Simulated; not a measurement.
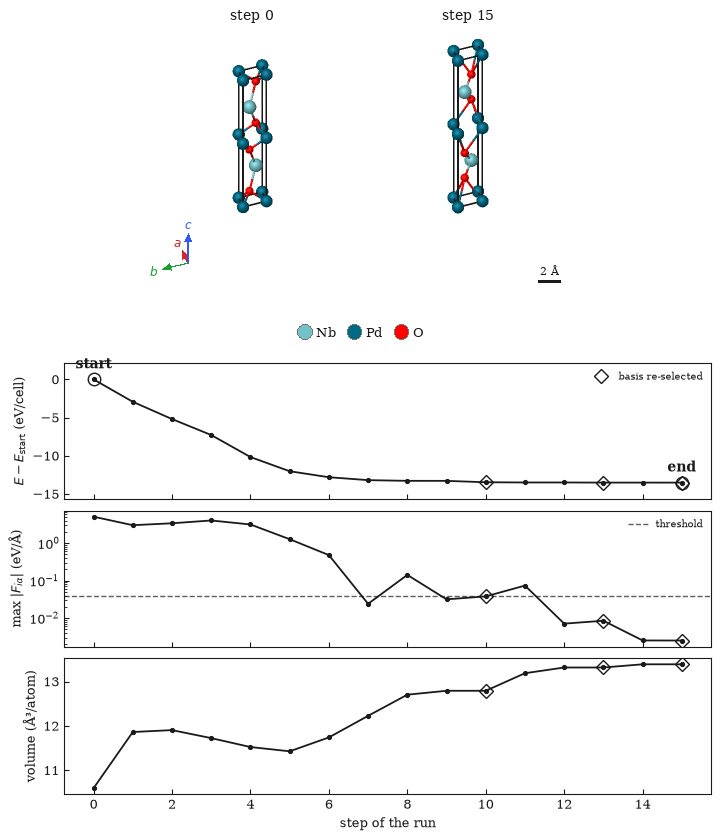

First and last geometry of a relaxation of crystalline NbPdO2 (built on the MAX phase (211) type) (coarse preliminary run), with the history of the run. The picture is a ball-and-stick view of the cell of the calculation, seen from a free direction.

Case: MAX phase (211) type (P6_3/mmc, No. 194).

Theory: DFT PBE, scalar-relativistic, plane waves, PAW.

Input
```yaml
crystal:
  lattice:
    - [2.7965077584, 0.0, 0.0]
    - [-1.3982538792, 2.4218467606, 0.0]
    - [0.0, 0.0, 12.5158389185]
  atoms:
    - { symbol: Nb, position: [0.3333333333, 0.6666666667, 0.75] }
    - { symbol: Nb, position: [0.6666666667, 0.3333333333, 0.25] }
    - { symbol: Pd, position: [0.0, 0.0, 0.5] }
    - { symbol: Pd, position: [0.0, 0.0, 0.0] }
    - { symbol: O, position: [0.3333333333, 0.6666666667, 0.414] }
    - { symbol: O, position: [0.6666666667, 0.3333333333, 0.914] }
    - { symbol: O, position: [0.6666666667, 0.3333333333, 0.586] }
    - { symbol: O, position: [0.3333333333, 0.6666666667, 0.086] }
basis:
  ecutwfc: 420
kpoints:
  mp_grid: { grid: [6, 6, 2] }
hamiltonian:
  xc: pbe
scf:
  occupations: { method: gaussian, width: 0.1 }
  lower_state_search: "off"
output:
  forces: true
  stress: true
  eigenvalues: true
relax:
  adjacent_minimum: "off"
  f_tol: 0.04
  max_steps: 70
  cell: { stress_tol: 0.4 }
```

Launched with:
```bash
dft run input.yaml --threads 1 --pin off --max-ram 2560MiB --backend cpu --events-out ev --progress --plain --runs-dir out
```

Q: Did the run converge, and what did it change?

A: It converged. Over 12 accepted moves (15 points after the start) the energy falls by 13.509 eV per cell of the calculation. Largest force component: 5.1 eV/Å at the start, 0.0025 eV/Å at the end. Pressure: 54.42 GPa at the start and −0.05 GPa at the end. At 3 points the geometry stayed and the basis and grid were re-selected for the new cell (energy shift of 0.183 eV per cell of the calculation at most each time). The largest moves relative to the cell, 1.15 Å, are those of O5, O6, O7 and O8. O6 goes along −c. Nb and Pd stay in place. Cell: a = b 2.797 → 2.921 Å (+4.5 %), c 12.516 → 14.494 Å (+15.8 %). Volume +26.4 %. Near-neighbour distances that change, for instance: Pd3–O5 1.940 → 2.929 Å, Nb1–O6 2.612 → 2.087 Å, Nb1–Nb1 2.797 → 2.921 Å. Among the angles between lasting bonds that change: Nb2–O8–Nb2 64.7° → 88.8°. The space group stays P6_3/mmc (No. 194). Cost: 86 s on 1 thread of Arm Neoverse V1, on a shared host, peak memory 0.36 GiB.

Limits of the set-up: the k-point mesh may be coarse for a cell with partly filled bands.
